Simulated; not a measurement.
## Electronic structure of CH5FOSSi2 (SMILES F[SiH]([SiH3])OC=S) in real space

```xyz
11

F    -0.5892    1.8295    1.2557
Si    0.3612    1.1037    0.1989
Si    1.0405   -0.9588    1.0882
O    -0.5005    0.9199   -1.2192
C    -1.4269   -0.0050   -1.4704
S    -2.2492   -0.1132   -2.8432
H     1.4464    2.0367   -0.1644
H    -0.1430   -1.7807    1.4520
H     1.8629   -0.7049    2.2988
H     1.8514   -1.6755    0.0702
H    -1.5883   -0.7089   -0.6460
```

Geometry: PBE0-D4/def2-TZVP.

Level of theory: RKS PBE0-D4/def2-TZVPP.

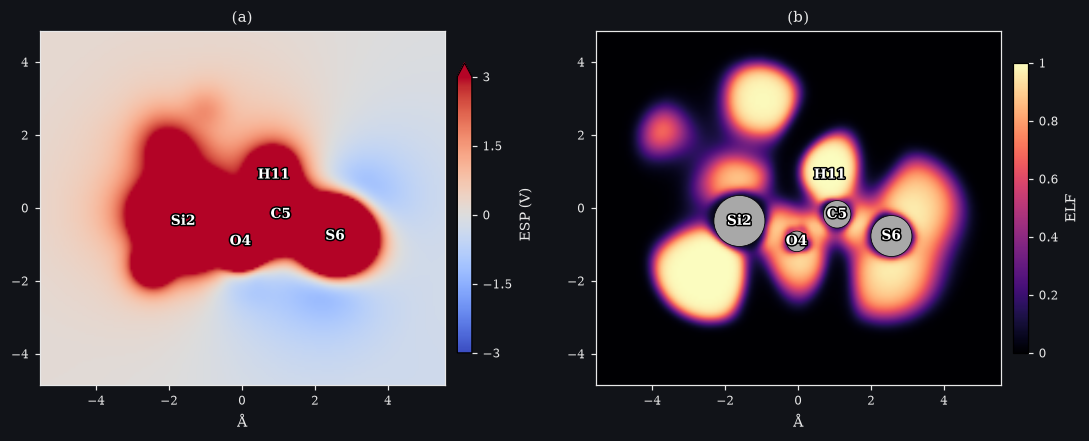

Figure 1. (a) electrostatic potential; (b) electron localisation function on the plane of atoms O4, C5 and S6. Grey discs cover the atomic cores in the ELF map.

Q: What do the fields say about this system?

A: The plane passes through Si, O, C, S and H nuclei.
C–O (1.33 Å): the ELF peaks at about 0.85 between the atoms (a polar covalent bond).
C–S (1.60 Å): the ELF peaks at about 0.90 between the atoms (localised, covalent bonding).
Si–O (1.67 Å): the ELF peaks at about 0.85 between the atoms: a polar covalent bond.
C–H (1.10 Å): the ELF climbs to about 1 towards the hydrogen, as it does in any bond to H: a covalent bond by its length.
The ELF also peaks beside S6 and O4, away from the bonds: lone-pair regions.
In this plane, outside the dense part of the molecule, the potential is most negative (−1.2 V) near S6.

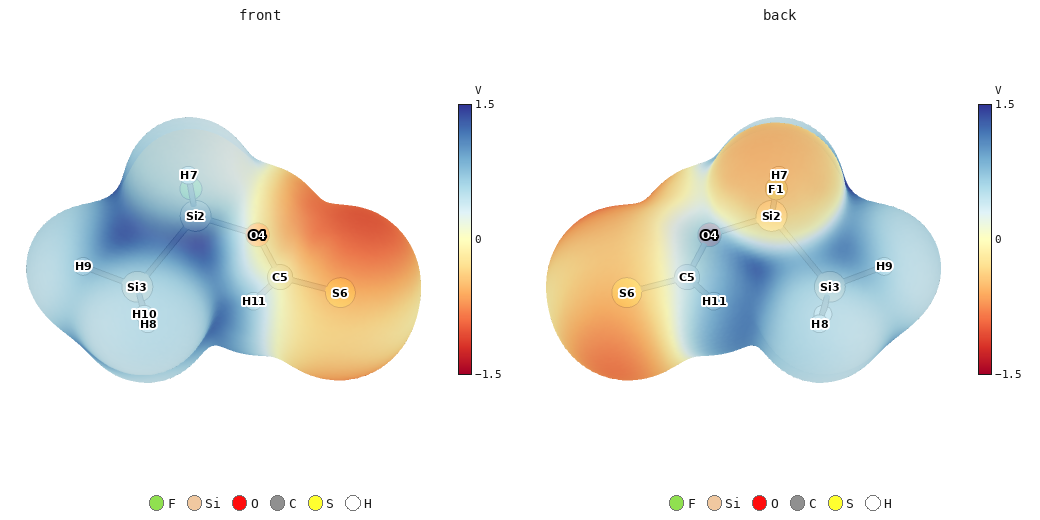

Figure 2. The molecular electrostatic potential painted on the density surface at 0.001 e/bohr³, seen from the front and from behind; the colour scale runs from red (negative) to blue (positive).

Q: Where is the surface potential most negative and most positive?

A: The most negative region (about −1.0 V, or −23 kcal/mol for a unit charge) lies over S6, the most positive (about +1.4 V, or +32 kcal/mol for a unit charge) over Si2 and Si3.

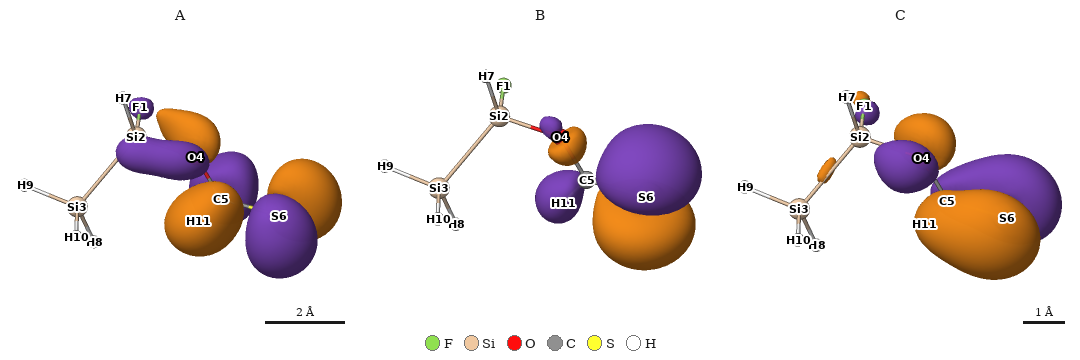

Figure 3. Three frontier orbitals at ±0.1 Å⁻³ᐟ² (orange and purple are the two phases), in no order.

Q: Order the three orbitals by energy and name them.

A: C is the HOMO−1 (−8.17 eV). Its weight (Hirshfeld) is mainly on S6 (about 55 %), C5 (about 20 %) and O4 (about 15 %). B is the HOMO (−6.88 eV). By Hirshfeld shares it lies mainly on S6 (about 85 %) and C5 (about 10 %); largely a lone pair of S6. A is the LUMO (−1.96 eV). By Hirshfeld shares it lies mainly on S6 (about 40 %), C5 (about 35 %) and O4 (about 10 %); π-antibonding (π*) across S6–C5.

Q: What is the HOMO–LUMO gap?

A: 4.92 eV between the orbital energies.

A run of the PBE0-D4/def2-TZVPP single point behind this (11 atoms in its input) took 5 s of wall time on 4 threads of Arm Neoverse V1. Launch command: `dft run in.yaml --threads 4 --pin off --events-out ev --progress --plain --max-ram 10444MiB`. The host was shared, and the program was a development build.
